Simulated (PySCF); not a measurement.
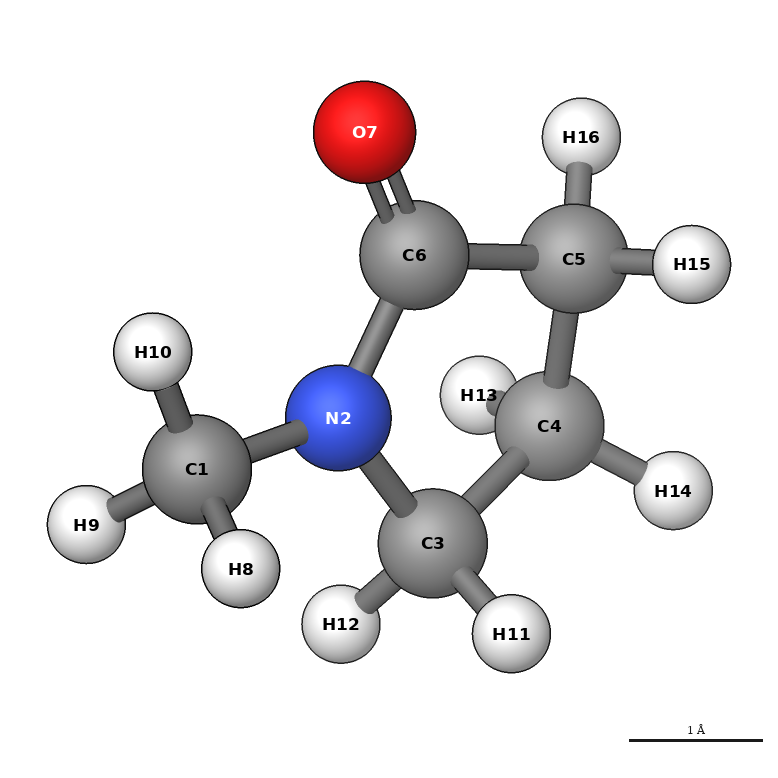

Computed geometry: PBE0-D3(BJ)/def2-TZVP optimisation. No frequency run is at hand to confirm it as a minimum.

List the bonds and their lengths.

| bond | length (Å) | order |
| --- | --- | --- |
| C1–N2 | 1.432 | single |
| C1–H8 | 1.096 | single |
| C1–H9 | 1.094 | single |
| C1–H10 | 1.090 | single |
| N2–C3 | 1.442 | single |
| N2–C6 | 1.361 | single |
| C3–C4 | 1.531 | single |
| C3–H11 | 1.099 | single |
| C3–H12 | 1.094 | single |
| C4–C5 | 1.524 | single |
| C4–H13 | 1.092 | single |
| C4–H14 | 1.090 | single |
| C5–C6 | 1.517 | single |
| C5–H15 | 1.095 | single |
| C5–H16 | 1.089 | single |
| C6–O7 | 1.212 | double |

The PBE0-D3(BJ)/def2-TZVP geometry optimisation behind this (16 atoms in its input) took 3.7 min of wall time on one thread of Arm Neoverse V2, with a peak memory of 1.3 GiB. The host was shared with other jobs.
